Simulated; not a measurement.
# CsAg2: from a guess to a relaxed structure, part 2 of 3

The task: take a trial cell of CsAg2 to zero force and stress.

DFT PBE, scalar-relativistic, plane waves, PAW. Earlier steps stand in the parts before.

## (3) Coarse relaxation

The input, input.yaml:

```yaml
crystal:
  lattice:
    - [0.0, 4.48307545, 4.48307545]
    - [4.48307545, 0.0, 4.48307545]
    - [4.48307545, 4.48307545, 0.0]
  atoms:
    - { symbol: Cs, position: [0.75, 0.75, 0.75] }
    - { symbol: Cs, position: [0.0, 0.0, 0.0] }
    - { symbol: Ag, position: [0.36062805, 0.36062805, 0.36062805] }
    - { symbol: Ag, position: [0.36062805, 0.36062805, 0.91811586] }
    - { symbol: Ag, position: [0.36062805, 0.91811586, 0.36062805] }
    - { symbol: Ag, position: [0.91811586, 0.36062805, 0.36062805] }
basis:
  ecutwfc: 420
kpoints:
  mp_grid: { grid: [4, 4, 4] }
hamiltonian:
  xc: pbe
scf:
  occupations: { method: gaussian, width: 0.1 }
  lower_state_search: "off"
output:
  forces: true
  stress: true
  eigenvalues: true
relax:
  adjacent_minimum: "off"
  f_tol: 0.04
  max_steps: 70
  cell: { stress_tol: 0.4 }
```

Run with:

```
$ dft run input.yaml --threads 1 --pin off --max-ram 2560MiB --backend cpu --events-out ev --progress --plain --runs-dir out
```

Standard output:

```text
Warning: RAYON_NUM_THREADS=1 ignored (pool sized by the plan → 1); use --threads N
Engine: dft, x86_64-unknown-linux-gnu
Pseudopotentials: kind: paw
Pseudopotential: Cs, paw, valence charge 9, recommended cutoff 420 eV (normal), Cs.paw
Pseudopotential: Ag, paw, valence charge 19, recommended cutoff 420 eV (normal), Ag.paw
Functional definition: PBE
  parameter kappa = 0.804
  parameter beta = 0.06672455060314922
  exchange = pbe_x(kappa = kappa, mu = beta*pi^2/3)
  correlation = pbe_c(beta = beta)
Crystal: 6 atoms, lattice volume = 180.201 Å³
Basis set: ecut = 420 eV, 3527 PW (Γ), exchange–correlation on 90×90×90 points (8 copies of the dense FFT grid, shifted against one another)
Bands: 57, of which v1, the nominal top of the filled ones, is band 47 counted from 1 (46 counted from 0)
Symmetry: 24 space group operations
Space group: F-43m (ITA 216), of the structure as read, at distance tolerance 5.6e-5 Å
k-points: 8 of 64 (time reversal used)
Non-local potential: Cs, projectors of the file, l = 0: 3, l = 1: 2, l = 2: 2, l = 3: 2
Non-local potential: Ag, projectors of the file, l = 0: 3, l = 1: 2, l = 2: 2, l = 3: 1
PAW form: soft (Blöchl's): semilocal exchange-correlation on the pseudo side does not see the compensation charge
PAW one-centre angular grid: Cs, 194 points (default); XC on 64 Gauss nodes
PAW one-centre angular grid: Ag, 590 points (default); XC on 64 Gauss nodes
Initial density: superposition of atomic densities (neutral atoms: chi_scale 0, normalization atom), corrected by the library's trained network
Initial wavefunctions: pseudopotential atomic-orbital guess
Functional: x = pbe(κ = 0.804, μ = 0.2195149727645171), c = pbe(β = 0.06672455060314922)
SCF iter   1: F=—  HF=-41702.473621 eV  |F-HF|=—  |Δ(HF+E_count)|=         —  Δρ=1.58e-3  dr2=1.21e-2  ethr=1.77e-3  ⟨swp⟩=7.9  Hψ=1820  notcnv=0  defer=3
preconditioner: auto → Kerker (q_TF=auto, 2.448 Å⁻¹)  [metal: Δε(μ)=0.112 eV  Ē_g=8.125 eV  σ=0.100 eV  W_gap=0.49  n_scr=58 (ndim 8)  ℏωp=21.1 eV  f_vac=0.000  D(μ)=4.48/eV (n_scr^D=26)]
SCF iter   2: F=—  HF=-41702.475642 eV  |F-HF|=—  |Δ(HF+E_count)|=   2.02e-3  Δρ=1.15e-3  dr2=8.50e-3  ethr=1.29e-5  ⟨swp⟩=2.0  Hψ=728  notcnv=0  defer=3
SCF iter   3: F=—  HF=-41702.473813 eV  |F-HF|=—  |Δ(HF+E_count)|=   1.83e-3  Δρ=9.10e-4  dr2=1.67e-3  ethr=9.04e-6  ⟨swp⟩=2.0  Hψ=619  notcnv=0  defer=3
SCF iter   4: F=—  HF=-41702.473439 eV  |F-HF|=—  |Δ(HF+E_count)|=   3.75e-4  Δρ=2.74e-4  dr2=3.95e-4  ethr=1.77e-6  ⟨swp⟩=2.0  Hψ=638  notcnv=0  defer=3
SCF iter   5: F=—  HF=-41702.473370 eV  |F-HF|=—  |Δ(HF+E_count)|=   6.91e-5  Δρ=1.49e-4  dr2=1.85e-4  ethr=4.20e-7  ⟨swp⟩=2.0  Hψ=499  notcnv=0  defer=3
SCF iter   6: F=—  HF=-41702.473330 eV  |F-HF|=—  |Δ(HF+E_count)|=   3.91e-5  Δρ=1.10e-4  dr2=5.06e-5  ethr=1.97e-7  ⟨swp⟩=2.0  Hψ=465  notcnv=0  defer=3
SCF iter   7: F=—  HF=-41702.473384 eV  |F-HF|=—  |Δ(HF+E_count)|=   5.31e-5  Δρ=2.81e-5  dr2=4.19e-6  ethr=5.38e-8  ⟨swp⟩=2.0  Hψ=600  notcnv=0  defer=3
SCF iter   8: F=—  HF=-41702.473383 eV  |F-HF|=—  |Δ(HF+E_count)|=   1.07e-6  Δρ=1.02e-5  dr2=3.05e-7  ethr=4.45e-9  ⟨swp⟩=2.0  Hψ=625  notcnv=0  defer=3
SCF iter   9: F=-41702.473382 eV  HF=-41702.473382 eV  |F-HF|=1.66e-9  |Δ(HF+E_count)|=   6.10e-8  Δρ=1.34e-6  dr2=2.98e-9  ethr=1.06e-10  ⟨swp⟩=10.2  Hψ=1929  notcnv=0
SCF 1 converged in 9 iterations: F = -41702.473382 eV  dr2 = 2.98e-9
relax step   1: F+E_penalty+E_count = -41702.47338247 eV  Δ(F+E_penalty+E_count) = +0.000e0 eV  max|allowed force component| = 4.590e-1 eV/Å  Δτ_max = 0.0000 Å  P = +1.623 GPa  Ω = 180.201 Å³  (9 SCF iters, dr2 threshold 1.00e-7 eV, accepted)
Crystal: 6 atoms, lattice volume = 182.158 Å³
Initial density: handed on by an earlier stage of this run
Initial wavefunctions: those handed on with the density
iter 1 solved again at ethr=6.15e-5 eV; its pass at ethr=3.10e-3 eV (dr2=5.78e-2 eV) is discarded
SCF iter   1: F=—  HF=-41702.652678 eV  |F-HF|=—  |Δ(HF+E_count)|=         —  Δρ=4.49e-3  dr2=6.11e-2  ethr=6.15e-5  ⟨swp⟩=2.0  Hψ=1904  notcnv=0
preconditioner: auto → Kerker (q_TF=auto, 2.443 Å⁻¹)  [metal: Δε(μ)=0.098 eV  Ē_g=8.099 eV  σ=0.100 eV  W_gap=0.45  n_scr=58 (ndim 8)  ℏωp=21.0 eV  f_vac=0.000  D(μ)=4.82/eV (n_scr^D=26)]
SCF iter   2: F=—  HF=-41702.641146 eV  |F-HF|=—  |Δ(HF+E_count)|=   1.15e-2  Δρ=2.39e-3  dr2=1.82e-2  ethr=6.15e-5  ⟨swp⟩=2.0  Hψ=574  notcnv=0
SCF iter   3: F=—  HF=-41702.637253 eV  |F-HF|=—  |Δ(HF+E_count)|=   3.89e-3  Δρ=5.20e-4  dr2=5.66e-4  ethr=1.94e-5  ⟨swp⟩=2.0  Hψ=638  notcnv=0
SCF iter   4: F=—  HF=-41702.637328 eV  |F-HF|=—  |Δ(HF+E_count)|=   7.51e-5  Δρ=2.22e-4  dr2=1.12e-4  ethr=6.02e-7  ⟨swp⟩=2.0  Hψ=729  notcnv=0
SCF iter   5: F=—  HF=-41702.637301 eV  |F-HF|=—  |Δ(HF+E_count)|=   2.76e-5  Δρ=6.45e-5  dr2=3.62e-5  ethr=1.19e-7  ⟨swp⟩=2.5  Hψ=724  notcnv=0
SCF iter   6: F=—  HF=-41702.637290 eV  |F-HF|=—  |Δ(HF+E_count)|=   1.05e-5  Δρ=4.68e-5  dr2=5.64e-6  ethr=3.85e-8  ⟨swp⟩=2.0  Hψ=639  notcnv=0
SCF iter   7: F=-41702.637289 eV  HF=-41702.637289 eV  |F-HF|=2.29e-7  |Δ(HF+E_count)|=   1.45e-6  Δρ=8.87e-6  dr2=4.30e-7  ethr=6.38e-10  ⟨swp⟩=4.2  Hψ=1953  notcnv=0
SCF 2 converged in 7 iterations: F = -41702.637289 eV  dr2 = 4.30e-7
relax step   2: F+E_penalty+E_count = -41702.63728855 eV  Δ(F+E_penalty+E_count) = -1.639e-1 eV  max|allowed force component| = 1.806e-1 eV/Å  Δτ_max = 0.0731 Å  P = +0.205 GPa  Ω = 182.158 Å³  energy of the carried Pulay correction = -3.521e-4 eV  (7 SCF iters, dr2 threshold 6.00e-7 eV, accepted)
Crystal: 6 atoms, lattice volume = 180.498 Å³
iter 1 solved again at ethr=3.11e-5 eV; its pass at ethr=3.10e-3 eV (dr2=2.93e-2 eV) is discarded
SCF iter   1: F=—  HF=-41702.697360 eV  |F-HF|=—  |Δ(HF+E_count)|=         —  Δρ=3.18e-3  dr2=2.97e-2  ethr=3.11e-5  ⟨swp⟩=1.6  Hψ=1851  notcnv=0
preconditioner: auto → Kerker (q_TF=auto, 2.447 Å⁻¹)  [metal: Δε(μ)=0.097 eV  Ē_g=8.056 eV  σ=0.100 eV  W_gap=0.43  n_scr=58 (ndim 8)  ℏωp=21.0 eV  f_vac=0.000  D(μ)=4.79/eV (n_scr^D=26)]
SCF iter   2: F=—  HF=-41702.691608 eV  |F-HF|=—  |Δ(HF+E_count)|=   5.75e-3  Δρ=1.78e-3  dr2=9.44e-3  ethr=3.11e-5  ⟨swp⟩=1.5  Hψ=460  notcnv=0
SCF iter   3: F=—  HF=-41702.689565 eV  |F-HF|=—  |Δ(HF+E_count)|=   2.04e-3  Δρ=2.95e-4  dr2=1.03e-4  ethr=1.00e-5  ⟨swp⟩=2.0  Hψ=640  notcnv=0
SCF iter   4: F=—  HF=-41702.689674 eV  |F-HF|=—  |Δ(HF+E_count)|=   1.09e-4  Δρ=1.33e-4  dr2=3.70e-5  ethr=1.10e-7  ⟨swp⟩=2.1  Hψ=799  notcnv=0
SCF iter   5: F=—  HF=-41702.689666 eV  |F-HF|=—  |Δ(HF+E_count)|=   8.24e-6  Δρ=3.95e-5  dr2=1.02e-5  ethr=3.93e-8  ⟨swp⟩=2.0  Hψ=644  notcnv=0
SCF iter   6: F=—  HF=-41702.689664 eV  |F-HF|=—  |Δ(HF+E_count)|=   2.09e-6  Δρ=2.97e-5  dr2=2.77e-6  ethr=1.08e-8  ⟨swp⟩=2.0  Hψ=640  notcnv=0
SCF iter   7: F=-41702.689663 eV  HF=-41702.689663 eV  |F-HF|=3.20e-7  |Δ(HF+E_count)|=   6.27e-7  Δρ=9.76e-6  dr2=4.24e-7  ethr=6.38e-10  ⟨swp⟩=3.8  Hψ=1757  notcnv=0
SCF 3 converged in 7 iterations: F = -41702.689663 eV  dr2 = 4.24e-7
relax step   3: F+E_penalty+E_count = -41702.68966291 eV  Δ(F+E_penalty+E_count) = -5.237e-2 eV  max|allowed force component| = 9.272e-2 eV/Å  Δτ_max = 0.0566 Å  P = -0.103 GPa  Ω = 180.498 Å³  energy of the carried Pulay correction = -5.356e-5 eV  (7 SCF iters, dr2 threshold 6.00e-7 eV, accepted)
Crystal: 6 atoms, lattice volume = 177.272 Å³
Basis set: ecut = 420 eV, 3479 PW (Γ), exchange–correlation on 90×90×90 points (8 copies of the dense FFT grid, shifted against one another)
iter 1 solved again at ethr=8.25e-5 eV; its pass at ethr=3.10e-3 eV (dr2=7.75e-2 eV) is discarded
SCF iter   1: F=—  HF=-41702.742066 eV  |F-HF|=—  |Δ(HF+E_count)|=         —  Δρ=5.16e-3  dr2=7.72e-2  ethr=8.25e-5  ⟨swp⟩=1.4  Hψ=2067  notcnv=0
preconditioner: auto → Kerker (q_TF=auto, 2.455 Å⁻¹)  [metal: Δε(μ)=0.100 eV  Ē_g=8.070 eV  σ=0.100 eV  W_gap=0.44  n_scr=58 (ndim 8)  ℏωp=21.2 eV  f_vac=0.000  D(μ)=4.66/eV (n_scr^D=26)]
SCF iter   2: F=—  HF=-41702.726979 eV  |F-HF|=—  |Δ(HF+E_count)|=   1.51e-2  Δρ=2.76e-3  dr2=2.23e-2  ethr=8.21e-5  ⟨swp⟩=1.8  Hψ=507  notcnv=0
SCF iter   3: F=—  HF=-41702.721776 eV  |F-HF|=—  |Δ(HF+E_count)|=   5.20e-3  Δρ=6.13e-4  dr2=6.72e-4  ethr=2.37e-5  ⟨swp⟩=2.0  Hψ=638  notcnv=0
SCF iter   4: F=—  HF=-41702.721668 eV  |F-HF|=—  |Δ(HF+E_count)|=   1.08e-4  Δρ=2.51e-4  dr2=1.17e-4  ethr=7.15e-7  ⟨swp⟩=2.2  Hψ=751  notcnv=0
SCF iter   5: F=—  HF=-41702.721773 eV  |F-HF|=—  |Δ(HF+E_count)|=   1.06e-4  Δρ=6.63e-5  dr2=3.26e-5  ethr=1.24e-7  ⟨swp⟩=2.6  Hψ=749  notcnv=0
SCF iter   6: F=—  HF=-41702.721764 eV  |F-HF|=—  |Δ(HF+E_count)|=   9.48e-6  Δρ=3.55e-5  dr2=3.72e-6  ethr=3.47e-8  ⟨swp⟩=2.1  Hψ=632  notcnv=0
SCF iter   7: F=-41702.721763 eV  HF=-41702.721763 eV  |F-HF|=1.51e-7  |Δ(HF+E_count)|=   1.02e-6  Δρ=7.93e-6  dr2=2.96e-7  ethr=5.72e-10  ⟨swp⟩=7.6  Hψ=1875  notcnv=0
SCF 4 converged in 7 iterations: F = -41702.721763 eV  dr2 = 2.96e-7
relax step   4: F+E_penalty+E_count = -41702.72176252 eV  Δ(F+E_penalty+E_count) = -3.210e-2 eV  max|allowed force component| = 4.825e-3 eV/Å  Δτ_max = 0.0886 Å  P = -0.026 GPa  Ω = 177.272 Å³  energy of the carried Pulay correction = +5.345e-4 eV  (7 SCF iters, dr2 threshold 5.37e-7 eV, accepted)
Initial wavefunctions: pseudopotential atomic-orbital guess (no wavefunctions were taken with the density)
iter 1 solved again at ethr=4.69e-7 eV; its pass at ethr=3.10e-3 eV (dr2=4.40e-4 eV) is discarded
SCF iter   1: F=—  HF=-41702.721040 eV  |F-HF|=—  |Δ(HF+E_count)|=         —  Δρ=3.45e-5  dr2=6.18e-7  ethr=4.69e-7  ⟨swp⟩=3.0  Hψ=2894  notcnv=0
eigensolver tolerance schedule: the retry pair's looser diagonalisation over-reported the residual by 712.14 of it (diagonalisation noise at 0.12 of the residual, at the tolerance the schedule requests for it); recorded, not acted on — ethr = c·dr2/N_el stays at c = 1.0e-1
preconditioner: auto → Kerker (q_TF=auto, 2.455 Å⁻¹)  [metal: Δε(μ)=0.100 eV  Ē_g=8.100 eV  σ=0.100 eV  W_gap=0.44  n_scr=58 (ndim 8)  ℏωp=21.2 eV  f_vac=0.000  D(μ)=4.64/eV (n_scr^D=26)]
SCF iter   2: F=—  HF=-41702.721187 eV  |F-HF|=—  |Δ(HF+E_count)|=   1.47e-4  Δρ=1.75e-5  dr2=2.98e-7  ethr=6.57e-10  ⟨swp⟩=2.8  Hψ=811  notcnv=0
SCF iter   3: F=—  HF=-41702.721187 eV  |F-HF|=—  |Δ(HF+E_count)|=   7.57e-8  Δρ=6.06e-6  dr2=8.22e-8  ethr=3.17e-10  ⟨swp⟩=2.0  Hψ=497  notcnv=0
SCF iter   4: F=—  HF=-41702.721187 eV  |F-HF|=—  |Δ(HF+E_count)|=   5.33e-9  Δρ=1.93e-6  dr2=1.74e-8  ethr=8.75e-11  ⟨swp⟩=2.5  Hψ=656  notcnv=0
SCF iter   5: F=-41702.721187 eV  HF=-41702.721187 eV  |F-HF|=1.24e-9  |Δ(HF+E_count)|=   4.09e-9  Δρ=6.61e-7  dr2=1.68e-9  ethr=4.09e-12  ⟨swp⟩=4.9  Hψ=1925  notcnv=0
SCF 5 converged in 5 iterations: F = -41702.721187 eV  dr2 = 1.68e-9
relax step   5: F+E_penalty+E_count = -41702.72118717 eV  Δ(F+E_penalty+E_count) = +5.753e-4 eV  max|allowed force component| = 4.941e-3 eV/Å  Δτ_max = 0.0000 Å  P = -0.025 GPa  Ω = 177.272 Å³  stress off target by 2.51e-2 GPa  SCF on the basis re-selected at this cell (its energy is not comparable with the rows above)  (5 SCF iters)
basis re-selected at this cell: Δ(F+E_penalty+E_count) = +5.753e-4 eV, ΔP = +0.001 GPa vs the last step (what re-selecting the basis moved, of the pressure what is left beyond the Pulay correction that the steps carried, after the strain that the cell walked since its last selection, with what the two solves' SCF thresholds leave and, on support functions, any second-order correction that the steps lacked; it is no measure of the basis error at this ecutwfc). This SCF's stress stands 2.51e-2 GPa from its target on what of the cell is left free (relax.cell.stress_tol is 4.00e-1 GPa) and its largest allowed force component is 4.94e-3 eV/Å (relax.f_tol is 4.00e-2 eV/Å): within both
SCF converged after 5 iterations
Free energy (F): -41702.721187 eV
Harris-Foulkes:  -41702.721187 eV  (|F-HF|=1.24e-9)
Internal energy: -41702.697980 eV  (E = F + TS)
E sigma→0 (E₀):  -41702.709584 eV
Entropy (-TS):   -0.023207 eV (-3.868 meV/atom)
Fermi energy:    10.400772 eV
--- Per-component energies (eV) ---
  E_band       = -1490.770456
  E_kinetic    = 2396.376285
  E_local      = -14056.205941  (includes V_loc(G=0)·N_el)
  E_nonlocal   = 382.078407
  E_hartree    = 6335.167010
  E_xc         = -1086.104283
  E_vxc        = -1189.471411  (∫ρ·V_xc dr)
  E_paw        = -25744.605724  (= ΣΔE_a)
  E_vpaw       = -1693.888379  (= ΣTr[D̂ρ^β])
  E_aug_tail   = 0.001251  (compensation charges beyond the density's cutoff)
  E_ewald      = -9929.404986
  E_smearing   = -0.023207  (= −TS)
  E_closure    = -0.000000  (closes the sum)
  Σ components = -41702.721187   (vs F -41702.721187, Δ=0.00e0)
--- Forces (eV/Å), atoms counted from 1 ---
  atom   1  Cs    -0.00000000     0.00000000     0.00000000
  atom   2  Cs     0.00000000    -0.00000000    -0.00000000
  atom   3  Ag     0.00494069     0.00494069     0.00494069
  atom   4  Ag    -0.00494069    -0.00494069     0.00494069
  atom   5  Ag    -0.00494069     0.00494069    -0.00494069
  atom   6  Ag     0.00494069    -0.00494069    -0.00494069
  max |Σ_I F_I| component: 6.94e-18 eV/Å
--- Stress (GPa, compression-positive) ---
       -0.025103       0.000000       0.000000
        0.000000      -0.025103       0.000000
        0.000000       0.000000      -0.025103
  P = ⅓ Tr σ = -0.0251 GPa (-0.251 kbar)
--- Band table (eV; the first three rows and the last of 8) ---
  k-point 0: bands = ["-81.6719", "-81.6689", "-81.6689", "-81.6689", "-45.1747", "-45.1747", "-45.1747", "-45.1746", "-45.1746", "-45.1589", "-45.1589", "-45.1589", "-45.1444", "-45.1021", "-45.1021", "-45.1021", "-12.4638", "-12.1795", "0.3428", "0.3428", "0.3428", "1.0010", "1.0010", "1.0010", "4.6226", "5.2178", "5.2178", "5.2178", "5.4004", "5.4004", "5.7685", "5.7975", "5.7975", "5.7975", "6.2093", "6.2093", "6.2093", "6.2841", "6.2841", "6.3833", "6.3833", "6.3833", "6.8871", "6.8871", "6.8871", "10.6042", "10.8699", "10.8699", "11.4910", "11.4910", "11.4910", "11.5949", "11.5949", "11.5949", "15.8526", "15.8526", "15.8526"]
  k-point 1: bands = ["-81.6716", "-81.6692", "-81.6689", "-81.6689", "-45.1746", "-45.1746", "-45.1740", "-45.1723", "-45.1723", "-45.1609", "-45.1609", "-45.1589", "-45.1401", "-45.1072", "-45.1025", "-45.1025", "-12.4341", "-12.2101", "0.3053", "0.3053", "0.3070", "0.9845", "1.0489", "1.0489", "4.8270", "5.3025", "5.3133", "5.3133", "5.5065", "5.5065", "5.7043", "5.7960", "5.7960", "6.1286", "6.1286", "6.1674", "6.2035", "6.2678", "6.2678", "6.3018", "6.3759", "6.3759", "6.6282", "6.6282", "6.8871", "8.9990", "10.5446", "10.5446", "10.9368", "11.6401", "11.6401", "12.5994", "12.5994", "13.5792", "15.4809", "15.4809", "15.5710"]
  k-point 2: bands = ["-81.6711", "-81.6697", "-81.6689", "-81.6689", "-45.1746", "-45.1746", "-45.1734", "-45.1679", "-45.1679", "-45.1649", "-45.1649", "-45.1589", "-45.1334", "-45.1144", "-45.1029", "-45.1029", "-12.3928", "-12.2523", "0.2135", "0.2732", "0.2732", "1.0621", "1.0905", "1.0905", "5.0065", "5.3614", "5.3614", "5.4439", "5.6479", "5.7665", "5.7665", "5.9145", "5.9145", "5.9642", "6.0190", "6.0190", "6.0849", "6.0849", "6.1977", "6.3366", "6.3366", "6.3844", "6.3844", "6.8871", "7.1942", "7.5123", "10.3960", "10.3960", "11.0428", "11.8631", "11.8631", "13.4675", "13.4675", "13.7393", "15.4573", "15.4573", "16.2077"]
  k-point 7: bands = ["-81.6705", "-81.6703", "-81.6689", "-81.6689", "-45.1735", "-45.1734", "-45.1705", "-45.1705", "-45.1666", "-45.1661", "-45.1628", "-45.1628", "-45.1242", "-45.1228", "-45.1038", "-45.1038", "-12.3228", "-12.3228", "0.1285", "0.1288", "0.6596", "0.6604", "1.2165", "1.2165", "5.4307", "5.4453", "5.4676", "5.4691", "5.6610", "5.6634", "5.7314", "5.7402", "5.8981", "5.9054", "5.9780", "5.9829", "6.0459", "6.0586", "6.2132", "6.2156", "6.3968", "6.3971", "6.4762", "6.4779", "7.4581", "7.4834", "9.8997", "9.9021", "12.0302", "12.0374", "13.0455", "13.0545", "13.7737", "13.7771", "14.7048", "14.7172", "15.4139"]
--- Relaxed structure (4 steps of the walk, 4 accepted, 1 SCFs on fresh bases) ---
  F+E_penalty+E_count = -41702.72118717 eV   max|allowed force component| = 4.941e-3 eV/Å   (the final SCF, on the basis selected at the relaxed cell)
  cell:  # Å, volume = 177.2720 Å³
    - [1.1373180136238636e-33, 4.458650299902849, 4.458650299902849]
    - [4.458650299902849, -1.9217040598342847e-33, 4.458650299902849]
    - [4.458650299902849, 4.458650299902849, -1.7178891797245438e-33]
  atoms:
    - { symbol: Cs, position: [0.75, 0.75, 0.75] }
    - { symbol: Cs, position: [-1.289833490839896e-19, -3.8694963366165935e-19, 9.02881789226697e-19] }
    - { symbol: Ag, position: [0.37468563634173097, 0.37468563634173097, 0.37468563634173097] }
    - { symbol: Ag, position: [0.37468563634173097, 0.37468563634173097, 0.8759430909748072] }
    - { symbol: Ag, position: [0.37468563634173097, 0.8759430909748072, 0.3746856363417309] }
    - { symbol: Ag, position: [0.8759430909748072, 0.37468563634173097, 0.3746856363417309] }
```

Wall time 18 s (1 thread of AMD EPYC 9R14 (Zen 4), shared host); peak memory 0.5 GiB.

Step by step:

```csv
step,E - E(step 1) (eV/cell),largest force component (eV/Å),pressure (GPa),volume (Å³)
1,0.0000,0.4590,1.62,180.20
2,-0.1639,0.1806,0.20,182.16
3,-0.2163,0.0927,-0.10,180.50
4,-0.2484,0.0048,-0.03,177.27
5,-0.2478,0.0049,-0.03,177.27
```

Step 1 is the start. Step 5 repeats the geometry before it on a plane-wave basis chosen anew for that cell, so its energy need not be comparable with the rows above.

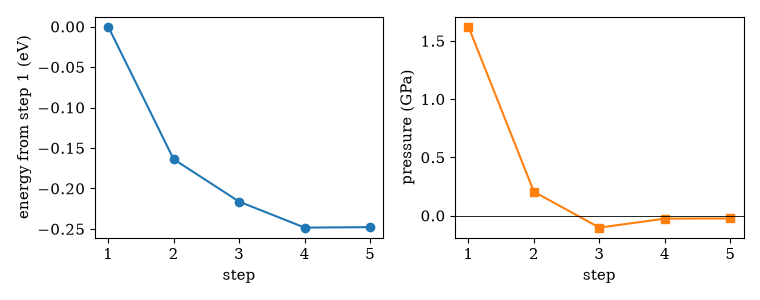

Energy and pressure along the relaxation.

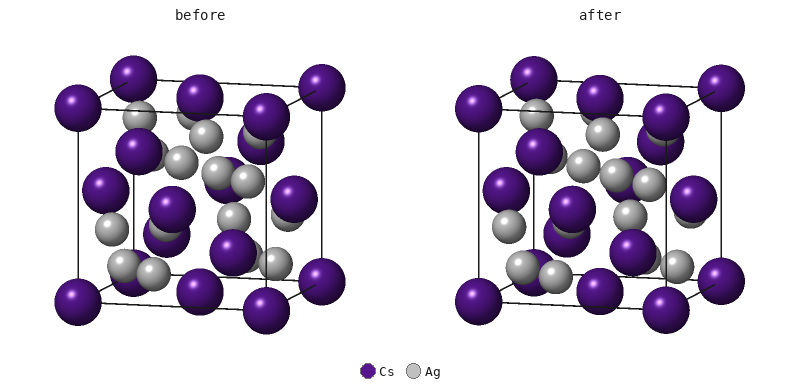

Before and after, at one scale.

Lengths and angles in the start's conventional setting:

|  | before | after | change |
| --- | --- | --- | --- |
| a (Å) | 8.966 | 8.917 | -0.5 % |
| b (Å) | 8.966 | 8.917 | -0.5 % |
| c (Å) | 8.966 | 8.917 | -0.5 % |
| volume (Å³/atom) | 30.03 | 29.55 | -1.6 % |
| shortest distance (Å) | 2.806 | 3.145 | +12.1 % |
| space group (0.01 Å) | F-43m | Fd-3m | changed |

Forces and stress were held to the start's 24 operations: a distortion of lower symmetry was not tested.

(Part 2 of 3 ends here.)
